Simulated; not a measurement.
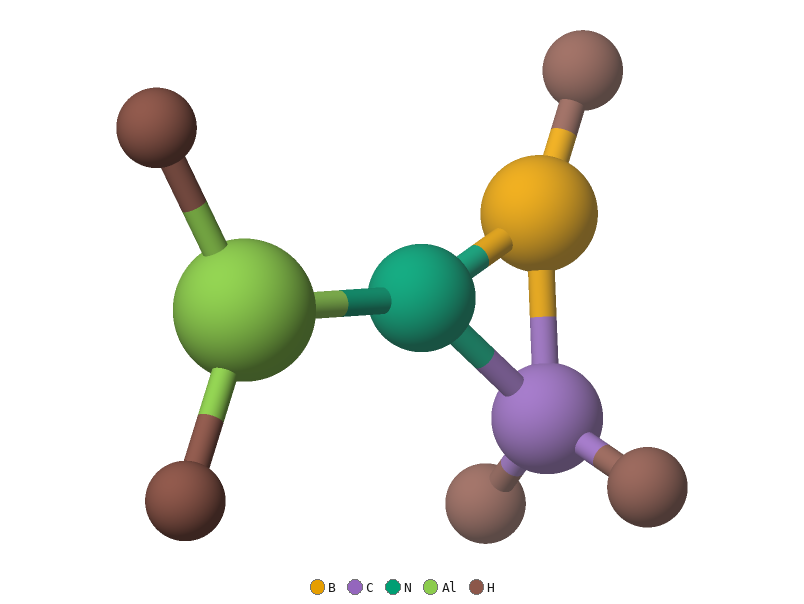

Computed geometry: PBE0-D4/def2-TZVP optimisation. No frequency run is at hand to confirm it as a minimum.

Question: Count the atoms of each element.

Answer: CH₅AlBN, 9 atoms: 1 carbon, 5 hydrogen, 1 aluminium, 1 boron and 1 nitrogen.

Question: Which point group does it belong to?

Answer: Cs.

Question: How many sets of symmetry-equivalent atoms are there?

Answer: 8: 1 B, 1 C, 1 N, 1 Al, 2 H, 1 H, 1 H, 1 H.

Question: How many bonds of each kind are drawn?

Answer: 2 Al–H, 2 C–H, 1 C–B, 1 C–N, 1 B–H, 1 Al–N, 1 B–N. Sticks follow a distance rule.

More results for the same structure follow; atom numbers are the same in all pictures, views and colours differ.

Electronic properties

No frequency run is at hand to confirm it as a minimum. Level of theory: RKS PBE0-D4/def2-TZVPP.

Question: Estimate the HOMO energy (Kohn–Sham orbital).

Answer: −7.75 eV.

Question: Estimate the dispersion correction.

Answer: −12.7 kJ/mol.

Question: Give the HOMO–LUMO gap at this level.

Answer: 6.31 eV.

Dipole moment

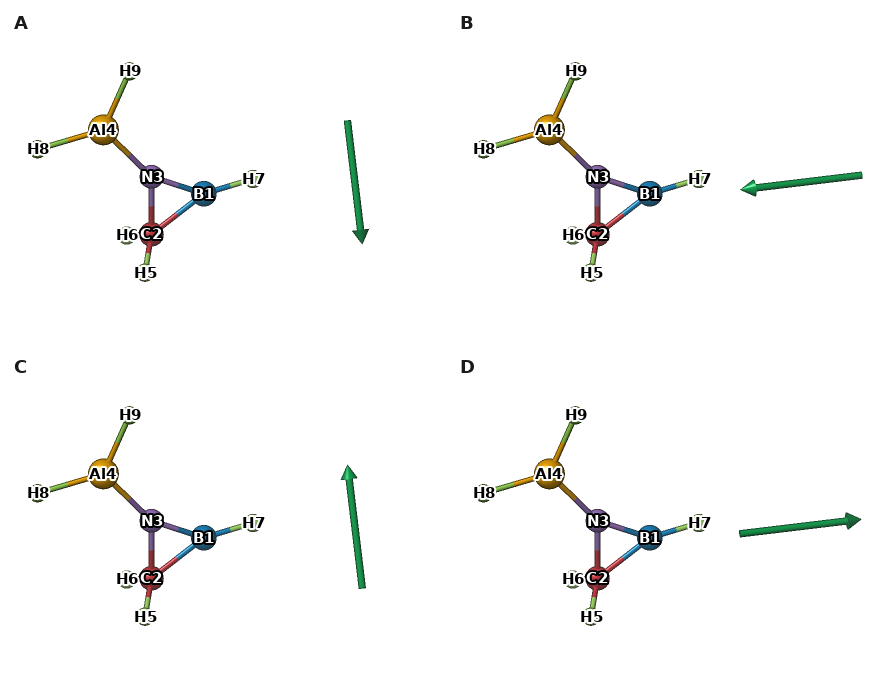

The same molecule four times, each with an arrow. No frequency run is at hand to confirm it as a minimum. Properties computed with RKS PBE0-D4/def2-TZVP.

Question: Which arrow points along the dipole moment, from the negative to the positive end?

Answer: B. The dipole moment is 0.32 D; it points from the side of H7 to the side of H8 (the outermost atoms at the two ends).

Charges

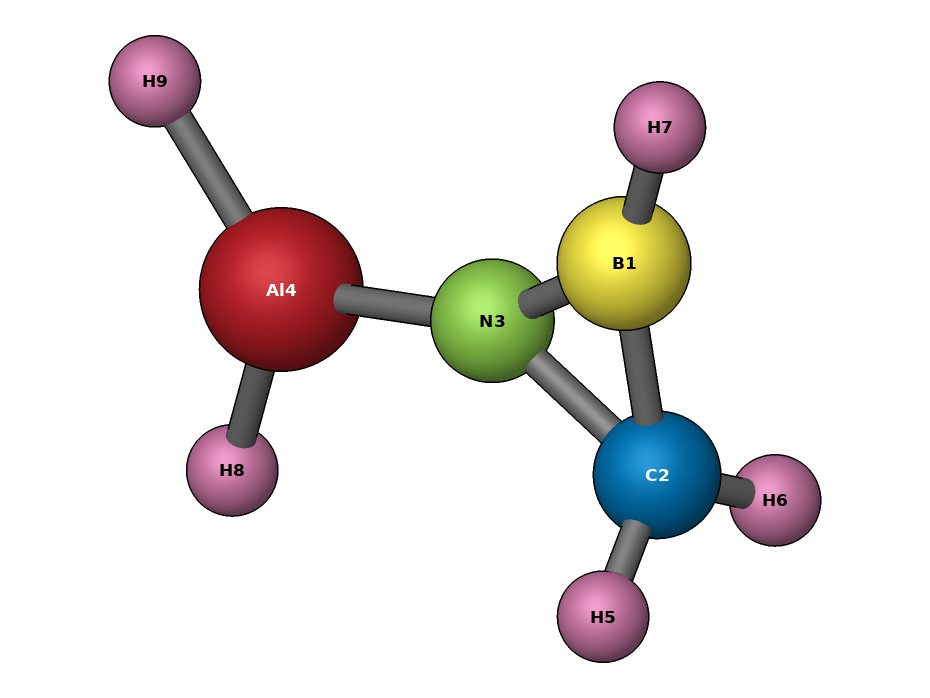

The questions are on Mulliken charges. No frequency run is at hand to confirm it as a minimum. Level of theory: RKS PBE0-D4/def2-TZVP.

Question: Which atom carries the highest charge (most positive or least negative)?

Answer: Al4 (0.33 e).

Question: And the lowest?

Answer: C2 (−0.26 e).

List the Mulliken charges.

```tsv
atom	value (e)
B1	−0.04
C2	−0.26
N3	−0.14
Al4	0.33
H5	0.12
H6	0.12
H7	0.05
H8	−0.09
H9	−0.09
```

Mulliken values depend strongly on the basis set and can even reverse the polarity of a bond.

Wall time of the runs with 9 atoms in the input: PBE0-D4/def2-TZVPP, 2.9 s; PBE0-D4/def2-TZVP, 26 s. They ran on 2 threads of Arm Neoverse V2. Launch command: `dft run in.yaml --threads 2 --pin off --events-out ev --progress --plain --max-ram 4352MiB`. The times give a sense of scale, and aren't a controlled comparison. The hosts were shared, and the program was a development build.
